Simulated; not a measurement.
# Structure of AlGa₃As₄

AlGa₃As₄, cubic, space group P4̄3m (No. 215), a = 5.668 Å. Cell and atoms were relaxed with r²SCAN.

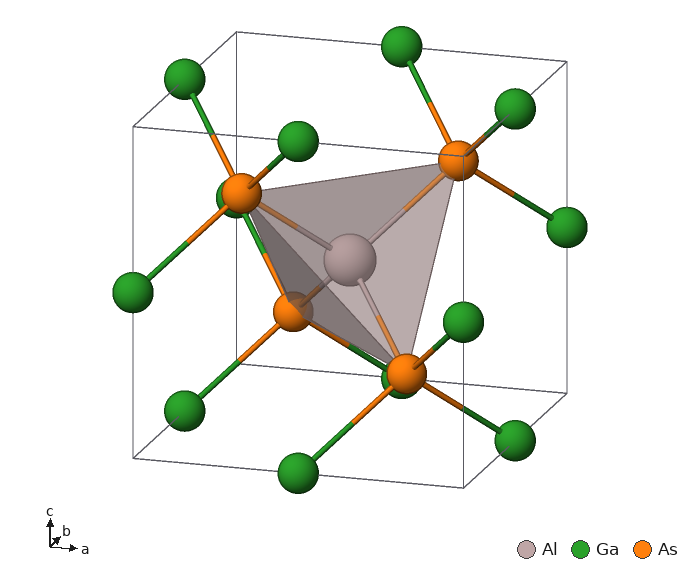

The Al atoms sit inside the shaded polyhedra. Thin lines mark the conventional cell.

Around each Al lie four As, at the corners of a regular tetrahedron, 2.45 Å away. Around each Ga lie four As, at the corners of a regular tetrahedron, 2.46 Å away. No two AlAs₄ tetrahedra have an atom in common. The GaAs₄ tetrahedra share corners with one another. Each As is bound to one Al and three Ga. Taken together, the bonds run through the whole crystal in three dimensions.

The conventional cell holds 1 formula unit in 182.1 Å³, which makes a density of 4.89 g/cm³. The structure was constructed for the calculation and doesn't come from an experiment.

Cost of the run (cell relaxation, r2SCAN, AlGa3As4, 8 atoms, k-mesh 4×4×4, cutoff 500 eV): 54 s of wall time on 4 threads of AMD EPYC (Zen 3), shared host.
